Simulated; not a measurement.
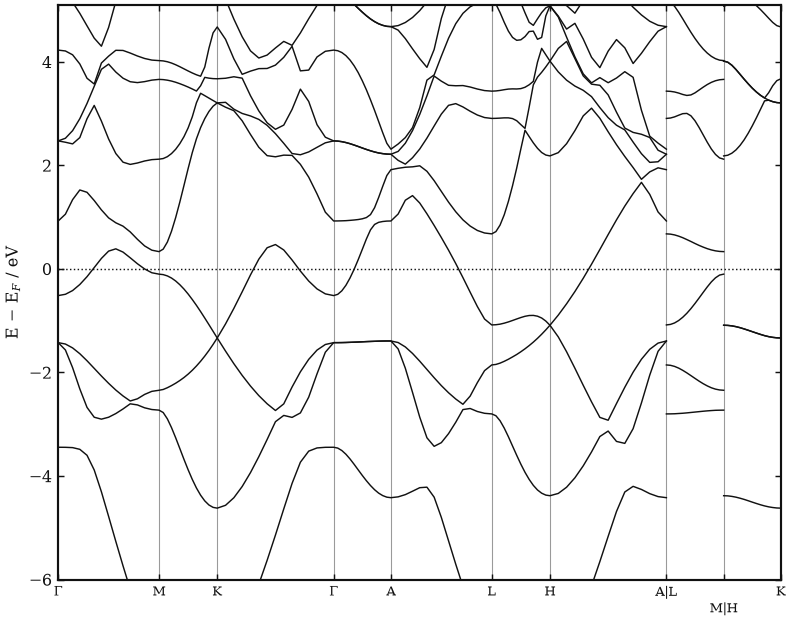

Band structure. Energies are counted from the Fermi level.

Calculation on RbSi₂, space group P-3m1, 3 atoms in the cell.

Computed with an electronic-structure code: DFT PBE, scalar-relativistic, plane waves, PAW, no spin polarisation, 12×12×8 k mesh, Gaussian smearing of 0.1 eV.

Is there a gap at the Fermi level?

Answer. A metal: 1 band crosses the Fermi level along this path.

Which levels at K lie nearest to the Fermi level?

Answer. At K the nearest levels lie 1.33 eV below and 3.21 eV above the Fermi level.

The structure is an invented one, so it need not be a known or stable phase.

Time and hardware: the PBE single point behind this (3 atoms in its input) took 52 s of wall time on one thread of Arm Neoverse V1, with a peak memory of 0.46 GiB. The host was shared, so the time is rough. The program was a development build.
